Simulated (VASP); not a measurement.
# Gap, carriers and strain in PbF2, part 10 of 10

Aim: the gap of PbF2, the masses at its band edges and their response to strain. The cell is generated by rule, not measured, and may not be a known phase.

VASP 6.6.1, plane waves and PAW; the level of theory is named at each step.

So far, least gap on mesh and path (eV): step 3 (bands on a dense mesh) 3.31; step 8 (bands on the mesh of the strain series) 3.32; step 10 (bands of the strained cell, strain hydrostatic -0.5 %) 3.32; step 12 (bands of the strained cell, strain hydrostatic 0.5 %) 3.31; step 22 (bands of the strained cell) 3.31.

The structure was built from a prototype and need not be the compound's stable phase.

**26. Orbitals for bands with HSE06**

This step: PBE; plane waves and PAW (Pb_d, F); invented cell (VASP 6.6.1).

The hybrid starts from PBE orbitals, which saves many expensive cycles.

Input file INCAR:

```
SYSTEM = PbF2
PREC = Accurate
ENCUT = 520
EDIFF = 1E-05
NELM = 100
ISMEAR = 0
SIGMA = 0.02
LREAL = .FALSE.
ALGO = Normal
GGA = PE
NBANDS = 20
LORBIT = 11
LWAVE = .TRUE.
LCHARG = .FALSE.
KPAR = 4
```

Input file POSCAR:

```
PbF2
1.0
    3.5638206500      0.0000000000      0.0000000000
   -1.7819103250      3.0863592170      0.0000000000
    0.0000000000      0.0000000000      5.8098500000
Pb F
1 2
Direct
    0.0000000000      0.0000000000      0.0000000000
    0.3333333330      0.6666666670      0.2255258324
    0.6666666670      0.3333333330      0.7744741676
```

Input file KPOINTS:

```
Automatic mesh
0
Gamma
6 6 4
0 0 0
```

The projector-augmented-wave data sets are Pb_d and F (PBE family, release 64).

Started as:

```
mpirun -np 4 vasp_std
```

Log:

```text
[... set-up lines as in an earlier step ...]
 entering main loop
       N       E                     dE             d eps       ncg     rms          rms(c)
DAV:   1     0.308124350451E+03    0.30812E+03   -0.14374E+04   960   0.148E+03
DAV:   2     0.151562889928E+02   -0.29297E+03   -0.27915E+03  1068   0.424E+02
DAV:   3    -0.145882512545E+02   -0.29745E+02   -0.29380E+02  1156   0.149E+02
DAV:   4    -0.155018195121E+02   -0.91357E+00   -0.91264E+00  1064   0.282E+01
DAV:   5    -0.155342783335E+02   -0.32459E-01   -0.32458E-01  1200   0.538E+00    0.808E+00
DAV:   6    -0.135252572440E+02    0.20090E+01   -0.10768E+01  1420   0.265E+01    0.290E+00
DAV:   7    -0.135045203500E+02    0.20737E-01   -0.47835E-01   968   0.463E+00    0.158E+00
DAV:   8    -0.134913705332E+02    0.13150E-01   -0.12893E-01  1056   0.399E+00    0.516E-01
DAV:   9    -0.134887120504E+02    0.26585E-02   -0.16133E-02  1184   0.103E+00    0.123E-01
DAV:  10    -0.134895440219E+02   -0.83197E-03   -0.11357E-03   988   0.264E-01    0.532E-02
DAV:  11    -0.134895804751E+02   -0.36453E-04   -0.15081E-04  1056   0.119E-01    0.957E-03
DAV:  12    -0.134895841686E+02   -0.36936E-05   -0.14589E-05   940   0.307E-02
   1 F= -.13489584E+02 E0= -.13489584E+02  d E =-.693751E-12
 writing wavefunctions
```

The job ended after 11 s (4 MPI ranks of Intel Xeon Platinum 8259CL at 2.50GHz (Skylake/Cascade Lake), shared host; peak memory 0.75 GiB; 33 s of CPU time).

Parts of OUTCAR (step 26):

```text
   k-points           NKPTS =     24   k-points in BZ     NKDIM =     24   number of bands    NBANDS=     20

   NELECT =      28.0000    total number of electrons

 E-fermi :   0.4492

 k-point     1 :       0.0000    0.0000    0.0000
  band No.  band energies     occupation
    ...
     10      -2.2997      2.00000
     11      -2.0119      2.00000
     12      -2.0071      2.00000
     13      -2.0071      2.00000
     14      -1.0499      2.00000
     15       4.2459      0.00000
     16       8.3687      0.00000
     17       9.2247      0.00000
     18       9.2247      0.00000
     19      14.4628      0.00000
    ...

  Total        3.6981253      3.6981253     -0.1281119      0.0000000      0.0000000      0.0000000
  in kB       92.7181950     92.7181949     -3.2119795      0.0000000      0.0000000      0.0000000
  external PRESSURE =      60.7414701 kB  Pullay stress =       0.0000000 kB

 POSITION                                       TOTAL-FORCE (eV/Angst)
 -----------------------------------------------------------------------------------
      0.00000      0.00000      0.00000        -0.000000      0.000000     -0.000000
     -0.00000      2.05757      1.31027         0.000000      0.000000     -0.003117
      1.78191      1.02879      4.49958        -0.000000     -0.000000      0.003117
 -----------------------------------------------------------------------------------
    total drift:                               -0.000000      0.000000      0.000000

  FREE ENERGIE OF THE ION-ELECTRON SYSTEM (eV)
  ---------------------------------------------------
  free  energy   TOTEN  =       -13.4895841686 eV

  energy  without entropy=      -13.4895841686  energy(sigma->0) =      -13.48958417

[... 7 parts as in an earlier step ...]

[... 9 further parts left out ...]
```

A gap read on the k-mesh alone can miss the band edges.

This step gave:

| Item | Value |
| --- | --- |
| SCF cycles | 12 |
| bands | 20 |
| irreducible k-points | 24 |
| Fermi energy | 0.4492 eV |
| pressure | 6.074 GPa |
| gap on the k-mesh | 3.315 eV |
| least direct gap on the k-mesh | 3.884 eV |

At this level the gap is 3.32 eV on the k-mesh of the self-consistent run, which can miss the band edges.

**27. Bands with HSE06**

This step: HSE06; plane waves and PAW (Pb_d, F); invented cell (VASP 6.6.1).

A quarter of screened exact exchange corrects much of the semilocal gap error; its cost forces a coarser mesh.

Input file INCAR:

```
SYSTEM = PbF2
PREC = Accurate
ENCUT = 520
EDIFF = 1E-06
NELM = 100
ISMEAR = 0
SIGMA = 0.02
LREAL = .FALSE.
ALGO = Normal
LHFCALC = .TRUE.
AEXX = 0.25
GGA = PE
HFSCREEN = 0.2
LASPH = .TRUE.
NBANDS = 20
PRECFOCK = Fast
LORBIT = 11
LWAVE = .FALSE.
LCHARG = .FALSE.
KPAR = 4
ISIF = 2
```

POSCAR is that of step 26.

KPOINTS is that of step 26.

Input file KPOINTS_OPT:

```
Line mode
8
Line-mode
Reciprocal
  0.00000000   0.00000000   0.00000000 GAMMA
  0.50000000   0.00000000   0.00000000 M

  0.50000000   0.00000000   0.00000000 M
  0.33333333   0.33333333   0.00000000 K

  0.33333333   0.33333333   0.00000000 K
  0.00000000   0.00000000   0.00000000 GAMMA

  0.00000000   0.00000000   0.00000000 GAMMA
  0.00000000   0.00000000   0.50000000 A

  0.00000000   0.00000000   0.50000000 A
  0.50000000   0.00000000   0.50000000 L

  0.50000000   0.00000000   0.50000000 L
  0.33333333   0.33333333   0.50000000 H

  0.33333333   0.33333333   0.50000000 H
  0.00000000   0.00000000   0.50000000 A

  0.50000000   0.00000000   0.50000000 L
  0.50000000   0.00000000   0.00000000 M

  0.33333333   0.33333333   0.00000000 K
  0.33333333   0.33333333   0.50000000 H
```

The run starts from files that an earlier step left in the folder.

Started as:

```
mpirun -np 4 vasp_std
```

Log:

```text
[banner, memory and clock lines left out]
running    4 mpi-ranks, on    1 nodes
 distrk:  each k-point on    1 cores,    4 groups
 distr:  one band on    1 cores,    1 groups

 POSCAR found type information on POSCAR PbF
 POSCAR found :  2 types and       3 ions
 LDA part: xc-table for (Slater+PW92), standard interpolation
 found WAVECAR, reading the header
 POSCAR, INCAR and KPOINTS ok, starting setup
 FFT: planning ... GRIDC
 FFT: planning ... GRID_SOFT
 FFT: planning ... GRID
 reading WAVECAR
 the WAVECAR file was read successfully
 initial charge from wavefunction
 entering main loop
       N       E                     dE             d eps       ncg     rms          rms(c)
DAV:   1    -0.169716792868E+02   -0.16972E+02   -0.96168E-01  1128   0.963E+00    0.909E-01
DAV:   2    -0.169592737266E+02    0.12406E-01   -0.99737E-02  1004   0.250E+00    0.409E-01
DAV:   3    -0.169582575408E+02    0.10162E-02   -0.19839E-02  1144   0.109E+00    0.330E-01
DAV:   4    -0.169574500969E+02    0.80744E-03   -0.10165E-03  1088   0.382E-01    0.175E-01
DAV:   5    -0.169571523549E+02    0.29774E-03   -0.59593E-04  1016   0.246E-01    0.776E-02
DAV:   6    -0.169570755729E+02    0.76782E-04   -0.51870E-05  1328   0.789E-02    0.441E-02
DAV:   7    -0.169570487754E+02    0.26798E-04   -0.26919E-05  1224   0.463E-02    0.274E-02
DAV:   8    -0.169570427534E+02    0.60220E-05   -0.86913E-06  1136   0.266E-02    0.167E-02
DAV:   9    -0.169570414069E+02    0.13465E-05   -0.19321E-06   828   0.149E-02    0.962E-03
DAV:  10    -0.169570413336E+02    0.73264E-07   -0.64044E-07   572   0.928E-03
   1 F= -.16957041E+02 E0= -.16957041E+02  d E =-.773257E-40
 Start KPOINTS_OPT (optional k-point list driver)
k-point batch [1-24\72]
       N       E                     dE             ncg
DAV:   1     0.806123086630E+03   -0.15768E+05      960
DAV:   2    -0.685631173234E+04   -0.76624E+04     1040
DAV:   3    -0.772082329836E+04   -0.86451E+03     1156
DAV:   4    -0.775746419130E+04   -0.36641E+02     1032
DAV:   5    -0.775851176225E+04   -0.10476E+01     1164
DAV:   6    -0.775855955241E+04   -0.47790E-01     1220
DAV:   7    -0.775856160360E+04   -0.20512E-02     1260
DAV:   8    -0.775856169657E+04   -0.92970E-04      968
DAV:   9    -0.775856170085E+04   -0.42764E-05      704
DAV:  10    -0.775856170102E+04   -0.17008E-06      576
[...]
k-point batch [49-72\72]
       N       E                     dE             ncg
DAV:   1     0.876429647729E+03   -0.21070E+05      960
DAV:   2    -0.677893435535E+04   -0.76554E+04     1020
DAV:   3    -0.771858196932E+04   -0.93965E+03     1160
DAV:   4    -0.775887320884E+04   -0.40291E+02     1024
DAV:   5    -0.776005737327E+04   -0.11842E+01     1148
DAV:   6    -0.776011397351E+04   -0.56600E-01     1168
DAV:   7    -0.776011723311E+04   -0.32596E-02     1320
DAV:   8    -0.776011733504E+04   -0.10193E-03     1020
DAV:   9    -0.776011733934E+04   -0.42985E-05      680
DAV:  10    -0.776011733953E+04   -0.18529E-06      528
```

The job ended after 49 min (4 MPI ranks; peak memory 1.4 GiB; 2.8 h of CPU time).

From OUTCAR (step 27):

```text
   k-points           NKPTS =     24   k-points in BZ     NKDIM =    144   number of bands    NBANDS=     20

   NELECT =      28.0000    total number of electrons

  exchange ACFDT corr.  =         0.00000000  see jH, gK, PRB 81, 115126

 E-fermi :  -0.3797

 k-point     1 :       0.0000    0.0000    0.0000
  band No.  band energies     occupation
    ...
     10      -3.8837      2.00000
     11      -3.6009      2.00000
     12      -3.5710      2.00000
     13      -3.5710      2.00000
     14      -2.1965      2.00000
     15       4.6167      0.00000
     16       8.7977      0.00000
     17       9.8384      0.00000
     18       9.8384      0.00000
     19      15.0858      0.00000
    ...

  Total        3.2240171      3.2240171     -0.8626342      0.0000000     -0.0000000      0.0000000
  in kB       80.8315091     80.8315091    -21.6276841      0.0000000     -0.0000000      0.0000000
  external PRESSURE =      46.6784447 kB  Pullay stress =       0.0000000 kB

 POSITION                                       TOTAL-FORCE (eV/Angst)
 -----------------------------------------------------------------------------------
      0.00000      0.00000      0.00000        -0.000000      0.000000      0.000000
     -0.00000      2.05757      1.31027         0.000000     -0.000000     -0.282517
      1.78191      1.02879      4.49958        -0.000000      0.000000      0.282517
 -----------------------------------------------------------------------------------
    total drift:                                0.000000     -0.000000      0.000001

  FREE ENERGIE OF THE ION-ELECTRON SYSTEM (eV)
  ---------------------------------------------------
  free  energy   TOTEN  =       -16.9570413336 eV

  energy  without entropy=      -16.9570413336  energy(sigma->0) =      -16.95704133

[... 7 parts as in an earlier step ...]

[... 9 further parts left out ...]
```

The PAW data sets were made with PBE, which is usual practice but a small mismatch for other functionals.

This step gave:

| Item | Value |
| --- | --- |
| SCF cycles | 10 |
| free energy (TOTEN) | -16.96 eV |
| Fermi energy | -0.3797 eV |
| pressure | 4.668 GPa |
| least gap on mesh and path | 4.577 eV |
| least direct gap on mesh and path | 5.060 eV |

The electronic bands at the labelled points (eV, zero at the valence-band top; v1 is the highest filled band, c1 the lowest empty one):

```tsv
point	v4	v3	v2	v1	c1	c2	c3	c4
Γ	-3.04	-3.01	-3.01	-1.63	5.18	9.36	10.40	10.40
M	-3.72	-2.98	-2.96	-0.24	4.82	8.36	9.43	11.51
K	-3.94	-3.08	-3.08	-0.03	6.29	6.29	8.65	12.30
Γ	-3.04	-3.01	-3.01	-1.63	5.18	9.36	10.40	10.40
A	-3.29	-2.99	-2.99	-1.26	4.58	10.39	10.39	11.35
L	-3.60	-3.01	-2.95	-0.30	4.88	7.98	9.43	11.12
H	-4.01	-2.97	-2.97	0.00	6.30	6.30	8.25	12.72
A	-3.29	-2.99	-2.99	-1.26	4.58	10.39	10.39	11.35
jump to L	-3.60	-3.01	-2.95	-0.30	4.88	7.98	9.43	11.12
M	-3.72	-2.98	-2.96	-0.24	4.82	8.36	9.43	11.51
jump to K	-3.94	-3.08	-3.08	-0.03	6.29	6.29	8.65	12.30
H	-4.01	-2.97	-2.97	0.00	6.30	6.30	8.25	12.72
```

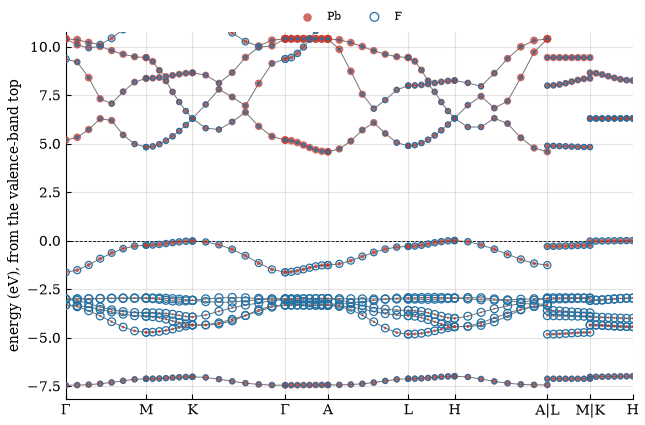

Electronic bands along the path; dots are coloured as in the legend, and their area grows with the weight.

Force by atom:

```tsv
atom	x (eV/Å)	y (eV/Å)	z (eV/Å)	size
Pb1	0.000	0.000	0.000	0.000
F2	0.000	0.000	-0.283	0.283
F3	0.000	0.000	0.283	0.283
```

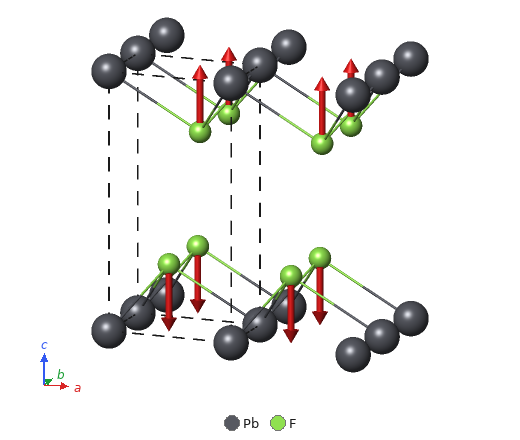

Force as arrows, the longest 0.283 eV/Å. Bonds to atoms that aren't drawn are left out. 2×2×1 cells are drawn. Some periodic images of atoms are drawn too.

**28. What came out**

* gap, PBE: 3.31 eV
* gap with spin-orbit coupling: 3.13 eV
* gap, HSE06 without spin-orbit coupling: 4.58 eV
* electron masses, over edge bands and x, y, z, with spin-orbit coupling: 0.57 to 0.97 electron masses
* hole masses, over edge bands and x, y, z, with spin-orbit coupling: 2.0 to 17 electron masses
* mean electronic dielectric constant: 2.85

What this shows: In this P-3m1 structure, which need not be the stable phase, the PBE gap is 3.31 eV and indirect; the smallest direct gap is 3.88 eV. Spin-orbit coupling changes the gap by -0.19 eV. HSE06, on a coarser mesh, gives 4.58 eV, 1.26 eV more. The two step lengths give masses within 3 % of each other, so the edges are near parabolic along x, y and z; other directions were not tested. An edge lies off the Cartesian axes of reciprocal space, where x, y and z need not be principal axes, so masses along them can mix longitudinal and transverse values. Stretching all axes by 0.5 % moves the gap by -9 meV. Where a small direct gap sets a mass, a semilocal functional that makes the gap too small makes the mass too light; phonons, excitons and temperature are left out.

[Lines on the potential files, build, host, timing and source positions are cut from VASP's logs without a mark.]

[Logs are printed without paths, hosts, clocks, repeated set-up lines and the standing remarks that a program may print on its own settings, such as how far it seeks lower states.]

[Hosts, paths, dates, database ids (printed as entryN), source tags and the programs' standing remarks are cut or masked in the printed files.]

[In band tables of VASP the shares of atoms and orbitals are scaled to a sum of 1 inside the atoms' spheres.]
